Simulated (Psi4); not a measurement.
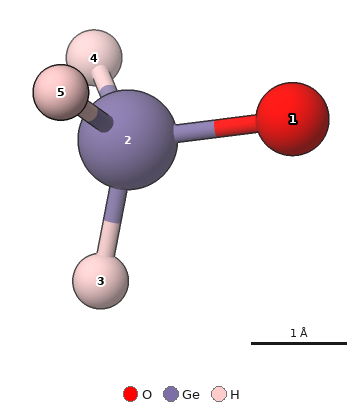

**Figure 1.** The structure (ball-and-stick view, seen at a tilt; atoms are numbered from 1 in the order of the input). Sticks mark near contacts. Bond lengths as drawn: Ge–H 1.54 Å and Ge–O 1.79 Å.

## Run report: GeH₃O (charge +1), single-point calculation

GeH₃O, charge +1, computed with CCSD/def2-TZVP, RHF (Psi4 1.11).

The geometry is that of the parent species in another charge or spin state. The geometry comes from this level: PBE0-D4/def2-TZVP.

### The input (geh3o.dat)
```
memory 2.2 GB

molecule mol {
  1 1
  O     -1.443900     0.418600     0.777300
  Ge     0.072300    -0.056300    -0.056900
  H     -0.162200    -0.091200    -1.574700
  H      0.548000    -1.418100     0.471500
  H      1.035700     1.073400     0.341400
  symmetry c1
}

set {
  puream true
  e_convergence 1e-09
  d_convergence 1e-08
  scf_type pk
  num_frozen_docc 10
}

energy('ccsd/def2-TZVP')
```

Machine: 1 thread of Intel Xeon @ 2.50GHz (Skylake/Cascade Lake), 160 GiB of memory available, shared host.

Command:
```bash
psi4 -i geh3o.dat -o geh3o.out -n 1
```

### Output
```
Psi4 1.11 release

   => Loading Basis Set <=

    Name: DEF2-TZVP
    Role: ORBITAL
    Keyword: BASIS

         ---------------------------------------------------------
                                   SCF
                              RHF Reference
                        1 Threads,   2098 MiB Core
         ---------------------------------------------------------

  ==> Geometry <==

    Molecular point group: c1
    Full point group: C1

    Geometry (in Angstrom), charge = 1, multiplicity = 1:

       Center              X                  Y                   Z               Mass
    ------------   -----------------  -----------------  -----------------  -----------------
         O           -1.268324265932     0.396064947631     0.697043859240    15.994914619570
         GE           0.247875734068    -0.078835052369    -0.137156140760    73.921177761000
         H            0.013375734068    -0.113735052369    -1.654956140760     1.007825032230
         H            0.723575734068    -1.440635052369     0.391243859240     1.007825032230
         H            1.211275734068     1.050864947631     0.261143859240     1.007825032230

  Running in c1 symmetry.

  Rotational constants: A =      2.59764  B =      0.35596  C =      0.35586 [cm^-1]
  Rotational constants: A =  77875.30268  B =  10671.26947  C =  10668.36850 [MHz]
  Nuclear repulsion =  113.909881399441815

  Charge       = 1
  Multiplicity = 1
  Electrons    = 42
  Nalpha       = 21
  Nbeta        = 21

  ==> Algorithm <==

  SCF Algorithm Type is PK.
  DIIS enabled.
  MOM disabled.
  Fractional occupation disabled.
  Guess Type is SAD.
  Energy threshold   = 1.00e-09
  Density threshold  = 1.00e-08
  Integral threshold = 1.00e-12

  ==> Primary Basis <==

  Basis Set: DEF2-TZVP
    Blend: DEF2-TZVP
    Number of shells: 39
    Number of basis functions: 97
    Number of Cartesian functions: 109
    Spherical Harmonics?: true
    Max angular momentum: 3

  ==> Integral Setup <==

  Using in-core PK algorithm.
   Calculation information:
      Number of atoms:                   5
      Number of AO shells:              39
      Number of primitives:             76
      Number of atomic orbitals:       109
      Number of basis functions:        97

      Integral cutoff                 1.00e-12
      Number of threads:                 1

  Performing in-core PK
  Using 22595762 doubles for integral storage.
  We computed 292187 shell quartets total.
  Whereas there are 304590 unique shell quartets.

  ==> DiskJK: Disk-Based J/K Matrices <==

    J tasked:                  Yes
    K tasked:                  Yes
    wK tasked:                  No
    Memory [MiB]:             1573
    Schwarz Cutoff:          1E-12

  Minimum eigenvalue in the overlap matrix is 5.5870544067E-03.
  Reciprocal condition number of the overlap matrix is 1.1728695667E-03.
    Using symmetric orthogonalization.

  ==> Pre-Iterations <==

  SCF Guess: Superposition of Atomic Densities via on-the-fly atomic UHF (no occupation information).

   -------------------------
    Irrep   Nso     Nmo
   -------------------------
     A         97      97
   -------------------------
    Total      97      97
   -------------------------

  ==> Iterations <==

                        Total Energy        Delta E     RMS |[F,P]|

   @RHF iter SAD: -2147.45842761266113   -2.14746e+03   0.00000e+00
   @RHF iter   1: -2150.24841983365786   -2.78999e+00   2.80068e-02 DIIS/ADIIS
   @RHF iter   2: -2150.53776063035411   -2.89341e-01   2.61557e-02 DIIS/ADIIS
   @RHF iter   3: -2151.45188380064519   -9.14123e-01   2.32437e-03 DIIS/ADIIS
   @RHF iter   4: -2151.47243892040069   -2.05551e-02   1.04795e-03 DIIS/ADIIS
   @RHF iter   5: -2151.48079303072973   -8.35411e-03   3.90571e-04 DIIS/ADIIS
   @RHF iter   6: -2151.48358117912312   -2.78815e-03   1.25522e-04 DIIS/ADIIS
   @RHF iter   7: -2151.48392678024629   -3.45601e-04   1.39036e-05 DIIS
   @RHF iter   8: -2151.48393131361991   -4.53337e-06   6.97599e-06 DIIS
   @RHF iter   9: -2151.48393255253222   -1.23891e-06   4.94049e-06 DIIS
   @RHF iter  10: -2151.48393381624055   -1.26371e-06   3.94478e-06 DIIS
   @RHF iter  11: -2151.48393581729033   -2.00105e-06   1.46659e-06 DIIS
   @RHF iter  12: -2151.48393608157585   -2.64286e-07   2.49803e-07 DIIS
   @RHF iter  13: -2151.48393608536708   -3.79123e-09   4.45593e-08 DIIS
   @RHF iter  14: -2151.48393608540209   -3.50155e-11   1.39872e-08 DIIS
   @RHF iter  15: -2151.48393608540482   -2.72848e-12   1.07685e-08 DIIS
   @RHF iter  16: -2151.48393608540937   -4.54747e-12   1.05761e-08 DIIS
   @RHF iter  17: -2151.48393608541346   -4.09273e-12   1.05117e-08 DIIS
   @RHF iter  18: -2151.48393608543847   -2.50111e-11   1.02170e-08 DIIS
   @RHF iter  19: -2151.48393608558536   -1.46883e-10   8.21445e-09 DIIS
  Energy and wave function converged.

  ==> Post-Iterations <==

    Orbital Energies [Eh]
    ---------------------

    Doubly Occupied:

       1A   -405.517411     2A    -52.425638     3A    -46.514149
       4A    -46.512688     5A    -46.512222     6A    -21.070958
       7A     -7.471098     8A     -5.450173     9A     -5.445226
      10A     -5.443536    11A     -1.934192    12A     -1.920849
      13A     -1.920468    14A     -1.914582    15A     -1.914382
      16A     -1.651326    17A     -1.044403    18A     -0.951842
      19A     -0.884517    20A     -0.739937    21A     -0.710372

    Virtual:

      22A     -0.374564    23A     -0.117036    24A     -0.049110
      25A     -0.035653    26A     -0.032733    27A      0.093763
      28A      0.096895    29A      0.100769    30A      0.115947
      31A      0.119554    32A      0.192876    33A      0.280886
      34A      0.280909    35A      0.329650    36A      0.368067
      37A      0.402660    38A      0.426591    39A      0.427331
      40A      0.437453    41A      0.446233    42A      0.670070
      43A      0.797578    44A      0.798753    45A      0.863999
      46A      0.920990    47A      0.925552    48A      0.931649
      49A      0.948178    50A      0.961371    51A      1.099005
      52A      1.110303    53A      1.140166    54A      1.265515
      55A      1.421356    56A      1.429214    57A      1.765549
      58A      1.770633    59A      1.832951    60A      1.847855
      61A      1.887802    62A      1.934304    63A      1.946629
      64A      1.986675    65A      2.024455    66A      2.354623
      67A      2.396061    68A      2.401907    69A      2.520871
      70A      2.563214    71A      2.564432    72A      2.685726
      73A      2.699426    74A      2.734472    75A      2.844890
      76A      2.851467    77A      2.947862    78A      2.981750
      79A      2.988729    80A      3.330914    81A      4.551015
      82A      4.561138    83A      4.886918    84A      5.111285
      85A      5.113095    86A      5.159362    87A      5.159652
      88A      5.235135    89A      5.289997    90A      5.302728
      91A      5.930981    92A      6.287422    93A      6.292756
      94A      6.542824    95A      6.600766    96A      6.981429
      97A     44.433432

    Final Occupation by Irrep:
              A
    DOCC [    21 ]
    NA   [    21 ]
    NB   [    21 ]

  @RHF Final Energy: -2151.48393608558536

   => Energetics <=

    Nuclear Repulsion Energy =            113.9098813994418151
    One-Electron Energy =               -3214.8876968228969417
    Two-Electron Energy =                 949.4938793378694299
    Total Energy =                      -2151.4839360855858104

Computation Completed

Properties will be evaluated at   0.000000,   0.000000,   0.000000 [a0]

Properties computed using the SCF density matrix

 Multipole Moments:

 ------------------------------------------------------------------------------------
     Multipole            Electronic (a.u.)      Nuclear  (a.u.)        Total (a.u.)
 ------------------------------------------------------------------------------------

 L = 1.  Multiply by 2.5417464519 to convert [e a0] to [Debye]
 Dipole X            :          0.3755766           -0.5033161           -0.1277395
 Dipole Y            :         -0.1057064            0.2688943            0.1631879
 Dipole Z            :         -0.1989588            0.3491948            0.1502361
 Magnitude           :                                                    0.2559659

 ------------------------------------------------------------------------------------

	total time  =          4 seconds =       0.07 minutes
 MINTS: Wrapper to libmints.

   Calculation information:
      Number of threads:                 1
      Number of atoms:                   5
      Number of AO shells:              39
      Number of SO shells:              39
      Number of primitives:             76
      Number of atomic orbitals:       109
      Number of basis functions:        97

      Number of irreps:                  1
      Integral cutoff                 1.00e-12
      Number of functions per irrep: [  97 ]

 OEINTS: Overlap, kinetic, potential, dipole, and quadrupole integrals
         stored in file 35.

      Computing two-electron integrals...done
      Computed 10343380 non-zero two-electron integrals.
        Stored in file 33.

	Wfn Parameters:
	--------------------
	Wavefunction         = CCSD
	Number of irreps     = 1
	Number of MOs        = 97
	Number of active MOs = 87
	AO-Basis             = NONE
	Semicanonical        = false
	Reference            = RHF
	Print Level          = 1

	IRREP	# MOs	# FZDC	# DOCC	# SOCC	# VIRT	# FZVR
	-----	-----	------	------	------	------	------
	 A	   97	    10	    11	    0	    76	    0
	Transforming integrals...
	IWL integrals will be deleted.
	(OO|OO)...
	Presorting SO-basis two-electron integrals.
	Sorting File: SO Ints (nn|nn) nbuckets = 1
	Constructing frozen core operators
	Starting first half-transformation.
	Sorting half-transformed integrals.
	First half integral transformation complete.
	Starting second half-transformation.
	Two-electron integral transformation complete.
	(OO|OV)...
	Starting second half-transformation.
	Two-electron integral transformation complete.
	(OO|VV)...
	Starting second half-transformation.
	Two-electron integral transformation complete.
	(OV|OO)...
	Starting first half-transformation.
	Sorting half-transformed integrals.
	First half integral transformation complete.
	Starting second half-transformation.
	Two-electron integral transformation complete.
	(OV|OV)...
	Starting second half-transformation.
	Two-electron integral transformation complete.
	(OV|VV)...
	Starting second half-transformation.
	Two-electron integral transformation complete.
	(VV|OO)...
	Starting first half-transformation.
	Sorting half-transformed integrals.
	First half integral transformation complete.
	Starting second half-transformation.
	Two-electron integral transformation complete.
	(VV|OV)...
	Starting second half-transformation.
	Two-electron integral transformation complete.
	(VV|VV)...
	Starting second half-transformation.
	Two-electron integral transformation complete.
	Frozen core energy     =  -2110.05877637412959

	Size of irrep 0 of <ab|cd> integrals:     33.362 (MW) /    266.897 (MB)
	Total:                                    33.362 (MW) /    266.897 (MB)

	Size of irrep 0 of <ia|bc> integrals:      4.829 (MW) /     38.630 (MB)
	Total:                                     4.829 (MW) /     38.630 (MB)

	Size of irrep 0 of tijab amplitudes:       0.699 (MW) /      5.591 (MB)
	Total:                                     0.699 (MW) /      5.591 (MB)

	Nuclear Rep. energy          =    113.90988139944182
	SCF energy                   =  -2151.48393608558536
	One-electron energy          =   -279.49634517077544
	Two-electron energy          =    124.16130405965234
	Reference energy             =  -2151.48393608581091

	total time  =          6 seconds =       0.10 minutes
            **************************
            *                        *
            *        CCENERGY        *
            *                        *
            **************************

    Nuclear Rep. energy (wfn)     =  113.909881399441815
    SCF energy          (wfn)     = -2151.483936085585356
    Reference energy    (file100) = -2151.483936085810910

    Input parameters:
    -----------------
    Wave function   =     CCSD
    Reference wfn   =     RHF
    Brueckner       =     No
    Memory (Mbytes) =     2200.0
    Maxiter         =     50
    R_Convergence   =     1.0e-07
    E_Convergence   =     1.0e-09
    Restart         =     Yes
    DIIS            =     Yes
    AO Basis        =     NONE
    ABCD            =     NEW
    Cache Level     =     2
    Cache Type      =     LOW
    Print Level     =     1
    Num. of threads =     1
    # Amps to Print =     10
    Print MP2 Amps? =     No
    Analyze T2 Amps =     No
    Print Pair Ener =     No
    Local CC        =     No
    SCS-MP2         =     False
    SCSN-MP2        =     False
    SCS-CCSD        =     False

MP2 correlation energy -0.4243208052455297
                Solving CC Amplitude Equations
                ------------------------------
  Iter             Energy              RMS        T1Diag      D1Diag    New D1Diag    D2Diag
  ----     ---------------------    ---------   ----------  ----------  ----------   --------
     0        -0.424320805245530    0.000e+00    0.000000    0.000000    0.000000    0.150652
     1        -0.436630216729301    1.398e-01    0.025629    0.113795    0.113795    0.158575
     2        -0.455539698359790    8.547e-02    0.026531    0.116187    0.116187    0.191362
     3        -0.473120947182978    6.601e-02    0.044636    0.200616    0.200616    0.235377
     4        -0.478351194494155    4.217e-02    0.064782    0.293286    0.293286    0.290687
     5        -0.482361828051844    2.318e-02    0.080787    0.367560    0.367560    0.340532
     6        -0.483337130578494    1.026e-02    0.082951    0.377608    0.377608    0.349533
     7        -0.483170406839626    4.396e-03    0.082665    0.376211    0.376211    0.349730
     8        -0.483263999100676    2.908e-03    0.083212    0.378772    0.378772    0.350802
     9        -0.483406928377926    1.761e-03    0.083615    0.380656    0.380656    0.351950
[... 22 lines of further cycles ...]
    32        -0.483393091818567    3.137e-06    0.083720    0.381154    0.381154    0.351993
    33        -0.483393050206949    2.207e-06    0.083720    0.381153    0.381153    0.351992
    34        -0.483392835967021    1.280e-06    0.083719    0.381151    0.381151    0.351991
    35        -0.483392764907794    8.386e-07    0.083719    0.381150    0.381150    0.351990
    36        -0.483392768680553    3.872e-07    0.083719    0.381150    0.381150    0.351990
    37        -0.483392764179768    2.444e-07    0.083719    0.381150    0.381150    0.351990
    38        -0.483392769977286    1.694e-07    0.083719    0.381150    0.381150    0.351990
    39        -0.483392775282749    1.231e-07    0.083719    0.381150    0.381150    0.351990
    40        -0.483392774740988    9.385e-08    0.083719    0.381149    0.381149    0.351990
    41        -0.483392774540509    6.579e-08    0.083719    0.381149    0.381149    0.351990

    Iterations converged.

    Largest TIA Amplitudes:
              9   0         0.3740281471
              8   1        -0.0462742101
              9   9        -0.0409276345
              6   1         0.0321859241
              7   3        -0.0310139511
              6   2         0.0290246271
              9   4        -0.0283331519
              9  19         0.0254401365
              8  10        -0.0231753790
              9  16        -0.0229506779

    Largest TIjAb Amplitudes:
      9   9   0   0        -0.2349131849
      7   7   0   0        -0.1043676546
      8   8   0   0        -0.0735610205
      7  10   0   0        -0.0551406092
     10   7   0   0        -0.0551406092
      8   9   1   0        -0.0511359472
      9   8   0   1        -0.0511359472
     10  10   0   0        -0.0474914809
      8   9  10   0        -0.0446125924
      9   8   0  10        -0.0446125924

    SCF energy       (wfn)                    = -2151.483936085585356
    Reference energy (file100)                = -2151.483936085810910

    Opposite-spin MP2 correlation energy      =   -0.321047079404700
    Same-spin MP2 correlation energy          =   -0.103273725840830
    Singles MP2 correlation energy            =   -0.000000000000000
    MP2 correlation energy                    =   -0.424320805245530
      * MP2 total energy                      = -2151.908256891056226

    Opposite-spin CCSD correlation energy     =   -0.372773069363549
    Same-spin CCSD correlation energy         =   -0.110619705176960
    Singles CCSD correlation energy           =    0.000000000000000
    CCSD correlation energy                   =   -0.483392774540509
      * CCSD total energy                     = -2151.967328860351245

    Psi4 run time: 0:01:07.64
```

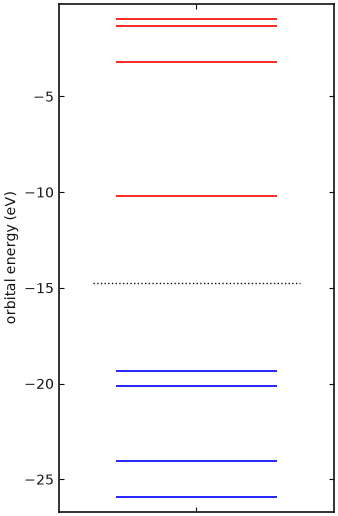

**Figure 2.** Orbital energies near the frontier (SCF reference); the dotted line parts filled from empty levels, and levels within 0.02 eV of each other stand side by side. Highest filled −19.33 eV, lowest empty −10.19 eV, 9.14 eV apart.

### Key numbers

- outcome: converged
- total energy: −2151.967329 hartree
- SCF energy: −2151.483936 hartree
- MP2 energy: −2151.908257 hartree
- CCSD energy: −2151.967329 hartree
- correlation energy: −0.483393 hartree
- basis functions: 97
- T1 diagnostic: 0.084
- HOMO of the SCF reference: −19.33 eV
- LUMO of the SCF reference: −10.19 eV
- wall time: 69 s
- peak memory: 0.73 GiB

### Notes

Further notes kept with the run: large T1.
